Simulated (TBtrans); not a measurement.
# 21 atomic layers of GaP(001), P-terminated, between Pt(100) leads: one junction, two ways to compute it

The conductance of 21 atomic layers of GaP(001), P-terminated, between Pt(100) leads, counted for one cell of the surface net, at zero bias, for electrons of each energy, on one geometry (PBE, SIESTA), by DZP basis; SZP basis. SZ, SZP and DZP are atomic-orbital bases of growing size. To fit on one net, parts of the stack are strained in the plane by up to 1.9 %. Spin–orbit coupling is left out. Both spins are treated alike.

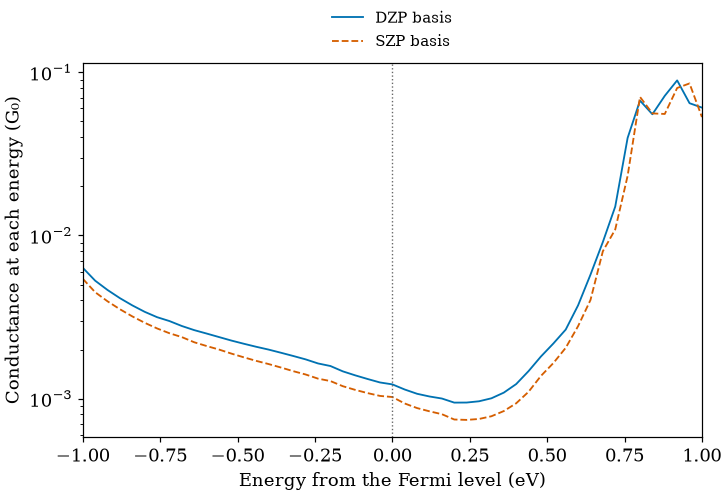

| run | conductance at the Fermi level (G₀ = 2e²/h) |
| --- | --- |
| DZP basis | 0.00122 |
| SZP basis | 0.00102 |

At the Fermi level the conductances lie within 20 % of each other. Elsewhere in the window they part by up to a factor of 1.7. Peaks and dips narrower than the step between energies can be missed or misdrawn. PBE makes the gap of a semiconductor too small, which as a rule lets too much through.

Wall times in the study that this comes from, which may hold more runs than are used here (TBtrans, transmission, PBE, Ga10P11Pt26, 47 atoms, k-mesh 6×6×2, transverse mesh 8×8), all on 4 MPI ranks of Arm Neoverse V1, shared host:

| basis | wall time |
| --- | --- |
| DZP | 2.9 min |
| SZP | 61 s |

Each time is that of one step. Some steps read the files of earlier runs, which need not all be listed here.
